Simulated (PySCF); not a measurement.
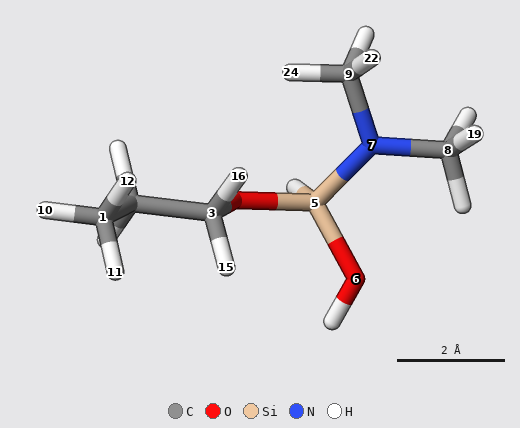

*The structure as given in the input (stick view, seen at a tilt; atoms are numbered from 1 in the order of the input).*

**NMR shielding calculation of C₅H₁₅NO₂Si**

C₅H₁₅NO₂Si, computed with GIAO PBE0/6-31G* NMR shielding, non-relativistic, gas phase (PySCF 2.14.0).

The geometry comes from this level: GFN2-xTB. Figures and captions count atoms from 1; the log counts them from 0 in places.

## Input
```
{"job": {"xc": "PBE0", "basis": "6-31G*", "kind": "nmr", "pop": false}, "charge": 0, "multiplicity": 1}
C     -3.642690     0.697424    -0.969119
C     -2.626883    -0.418101    -0.762329
C     -1.405584     0.066292     0.013664
O     -0.511255    -0.999830     0.190531
Si     0.934135    -1.026922     0.927923
O      0.927159    -0.589592     2.500801
N      2.025224     0.107387     0.243331
C      3.238563     0.500687     0.918243
C      2.125293     0.245710    -1.189170
H     -4.502584     0.328498    -1.522437
H     -3.988019     1.082196    -0.012097
H     -3.199679     1.518769    -1.527810
H     -2.294449    -0.807044    -1.726382
H     -3.082029    -1.243660    -0.212337
H     -1.712936     0.456138     0.992571
H     -0.911220     0.879830    -0.530291
H      1.202062    -2.452621     0.766862
H      0.301100    -1.005588     3.085706
H      3.476096     1.540347     0.675918
H      3.093796     0.407923     1.989246
H      4.088207    -0.125078     0.618129
H      2.297354     1.294657    -1.451149
H      2.953615    -0.347194    -1.596472
H      1.202990    -0.090465    -1.654217
```

The first line tells a small driver script what to run in PySCF; the rest is the geometry in Å.

Hardware: 1 CPU thread, shared host.

Command:
```bash
OMP_NUM_THREADS=1 python <driver script> task.json out
```

## What the program printed
```
coarse grid: 19592 points
cycle   1  E = -693.6402929547  dE =  1.033e+00  |g| = 9.371e-01  |ddm| = 4.222e+00
cycle   2  E = -693.4899520390  dE =  1.503e-01  |g| = 1.292e+00  |ddm| = 1.867e+00
cycle   3  E = -693.8145213438  dE = -3.246e-01  |g| = 9.267e-02  |ddm| = 1.159e+00
cycle   4  E = -693.8160030403  dE = -1.482e-03  |g| = 4.204e-02  |ddm| = 1.077e-01
cycle   5  E = -693.8164047631  dE = -4.017e-04  |g| = 1.110e-02  |ddm| = 4.465e-02
cycle   6  E = -693.8164275782  dE = -2.282e-05  |g| = 3.833e-03  |ddm| = 1.169e-02
cycle   7  E = -693.8164305295  dE = -2.951e-06  |g| = 4.792e-04  |ddm| = 3.049e-03
final grid: 181960 points
cycle   8  E = -693.7290543307  dE = -3.057e-05  |g| = 1.153e-02  |ddm| = 2.499e-02
cycle   9  E = -693.7290347590  dE =  1.957e-05  |g| = 1.515e-02  |ddm| = 2.279e-02
cycle  10  E = -693.7290858429  dE = -5.108e-05  |g| = 1.676e-03  |ddm| = 1.306e-02
cycle  11  E = -693.7290864284  dE = -5.856e-07  |g| = 1.982e-04  |ddm| = 1.492e-03
cycle  12  E = -693.7290864355  dE = -7.075e-09  |g| = 7.950e-05  |ddm| = 2.268e-04
cycle  13  E = -693.7290864366  dE = -1.099e-09  |g| = 3.165e-05  |ddm| = 8.324e-05
cycle  14  E = -693.7290864368  dE = -1.901e-10  |g| = 5.547e-06  |ddm| = 2.969e-05
```

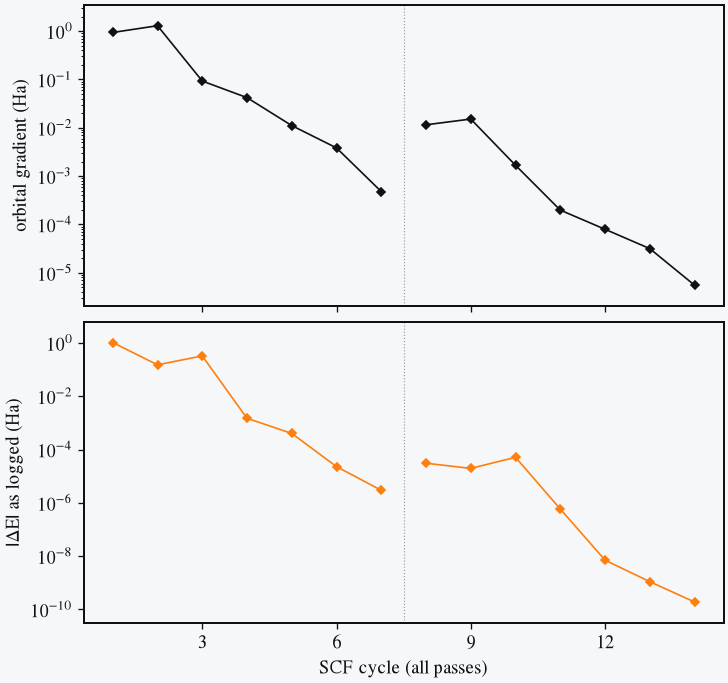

*Convergence of the self-consistent field: orbital gradient and size of the energy change against the SCF cycle. The dotted line marks the change from a coarse to the final integration grid.*

The first 7 cycles use a coarse grid, the final grid takes over at cycle 8, and the field converges after 14 cycles in all.

```
converged SCF energy = -693.7290864368

GIAO shielding tensors (ppm)
atom      isotropic    diamagn.    paramagn.     s11        s22        s33       span
  0 C      185.308     246.443     -61.135    179.039    180.255    196.629     17.590
  1 C      168.351     246.829     -78.478    151.984    170.200    182.870     30.887
  2 C      133.994     243.952    -109.958    106.881    122.830    172.272     65.391
  3 O      276.921     392.418    -115.497    243.754    268.528    318.481     74.726
  4 Si     448.819     884.091    -435.272    431.318    447.884    467.256     35.938
  5 O      291.213     391.607    -100.394    277.162    280.998    315.479     38.317
  6 N      244.216     319.878     -75.661    221.704    236.496    274.449     52.745
  7 C      159.414     243.425     -84.011    138.062    145.952    194.227     56.166
  8 C      159.713     248.064     -88.351    137.654    147.908    193.577     55.923
  9 H       31.267      28.090       3.177     26.787     28.761     38.253     11.466
 10 H       31.615      29.225       2.390     27.327     30.044     37.475     10.149
 11 H       31.606      29.439       2.168     27.164     30.393     37.261     10.097
 12 H       30.536      31.536      -1.001     26.212     30.835     34.559      8.347
 13 H       30.558      31.375      -0.817     26.038     30.706     34.932      8.894
 14 H       28.375      32.596      -4.221     22.674     29.640     32.811     10.137
 15 H       28.274      33.350      -5.077     22.297     29.754     32.771     10.474
 16 H       27.372      31.563      -4.191     23.369     25.094     33.654     10.285
 17 H       31.009      29.832       1.177     23.304     25.708     44.016     20.712
 18 H       30.208      29.109       1.099     26.031     27.958     36.634     10.603
 19 H       29.104      28.725       0.379     23.016     29.790     34.504     11.487
 20 H       30.069      28.103       1.967     25.539     27.659     37.009     11.470
 21 H       30.075      31.557      -1.483     26.407     27.588     36.230      9.824
 22 H       30.021      30.701      -0.680     25.800     27.475     36.789     10.988
 23 H       29.462      32.567      -3.105     23.669     30.300     34.416     10.747
```

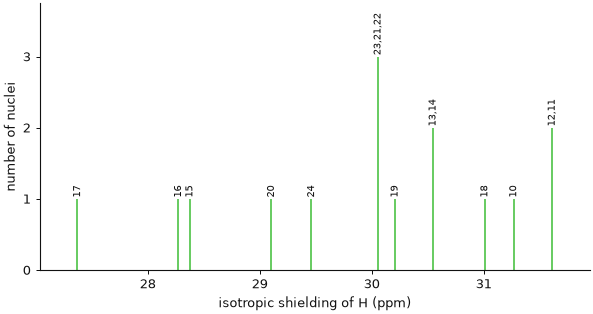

*Isotropic shieldings of the hydrogen nuclei in this fixed geometry, labelled by atom number; shielding grows to the right, so chemical shift grows to the left.*

The least shielded is H17 (27.4 ppm), the most shielded H11 (31.6 ppm).

## Key numbers

```csv
quantity,value
outcome,converged
total energy,−693.729086 hartree
HOMO,−6.07 eV
LUMO,1.80 eV
dipole moment,0.93 D
"isotropic shielding, C",134.0 to 185.3 ppm
"isotropic shielding, O",276.9 to 291.2 ppm
"isotropic shielding, Si",448.8 ppm
"isotropic shielding, N",244.2 ppm
"isotropic shielding, H",27.4 to 31.6 ppm
wall time,50 s
peak memory,0.91 GiB
```

Hardware: one thread of Arm Neoverse N1. The machine was shared with other jobs.
